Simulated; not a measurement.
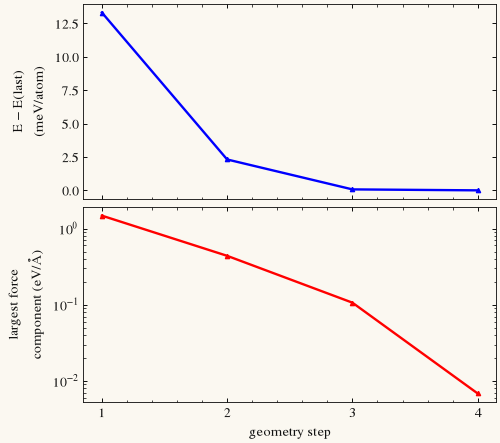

History of a geometry optimisation. AlH3C (5 atoms in the cell); DFT PBE+D3(BJ), scalar-relativistic, plane waves, PAW; cutoff 420 eV, 1×1×1 k-mesh, Gaussian smearing of 0.005 eV. Only the atoms move.

The optimisation met its thresholds at geometry 4, counting the start as the first. The energy fell by about 13 meV/atom from the first step to the last. The largest force component goes from about 1.5 eV/Å at the start to 7 × 10⁻³ eV/Å at the end.

Cost: the PBE+D3(BJ) relaxation behind this (5 atoms in its input) needed 12 s (wall time) on 4 threads (processor not recorded). The program was a development build.
